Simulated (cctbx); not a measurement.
# Bonding in the diffraction of AlCo₃C

AlCo₃C (space group Pm3̄m, No. 221), a = 3.731 Å. Static structure factors of the conventional cell, from a density by PBE in GPAW (a 550 eV cutoff and 6 × 6 × 6 k-points), are set against those of free spherical atoms at the same places. The cell and the atoms were relaxed with PBE first. The run is spin-polarised and started ferromagnetic. The right panel gives the relative changes of the structure factors for X-rays and for electrons, without the weakest reflections.

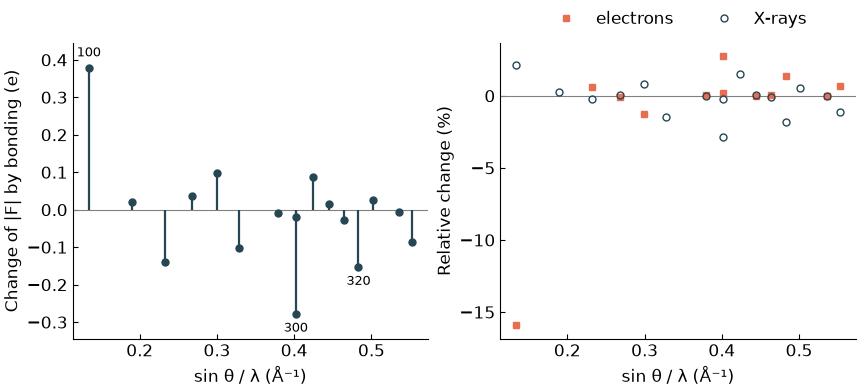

Among the reflections shown the largest change is on 100: |F| goes from 17.62 to 18.00 e, a change of +2.2 %. Electrons feel the nuclei and the electrons together, and at low angles the two nearly cancel, so the same change of density weighs more: for electrons the structure factor of 100 changes by −15.9 %, for X-rays by 2.2 %.

| reflection | d (Å) | free atoms (e) | crystal (e) | change (e) |
| --- | --- | --- | --- | --- |
| 100 | 3.731 | 17.62 | 18.00 | 0.379 |
| 110 | 2.638 | 8.35 | 8.37 | 0.021 |
| 111 | 2.154 | 65.15 | 65.01 | −0.139 |
| 200 | 1.865 | 66.96 | 67.00 | 0.037 |
| 210 | 1.669 | 12.27 | 12.37 | 0.097 |
| 211 | 1.523 | 6.89 | 6.79 | −0.101 |
| 220 | 1.319 | 54.72 | 54.71 | −0.010 |
| 221 | 1.244 | 9.83 | 9.81 | −0.019 |

Whether AlCo₃C takes this structure at room conditions isn't tested here.

Unless a measurement is named, the values are calculated.

Measured cost of this study's runs, whether or not they are used above (AlCo3C), on shared hosts:

| program | run | level | atoms | k-mesh | cutoff | hardware | wall time |
| --- | --- | --- | --- | --- | --- | --- | --- |
| GPAW | SCF and density | PBE, spin-polarised | 5 | 6×6×6 | 550 eV | 4 MPI ranks of Arm Neoverse V2 | 18 s |
| cctbx | structure factors | – | – | – | – | 1 thread of Arm Neoverse V2 | 0.23 s |

Each time is that of one step. Some steps read the files of earlier runs, which need not all be listed here.
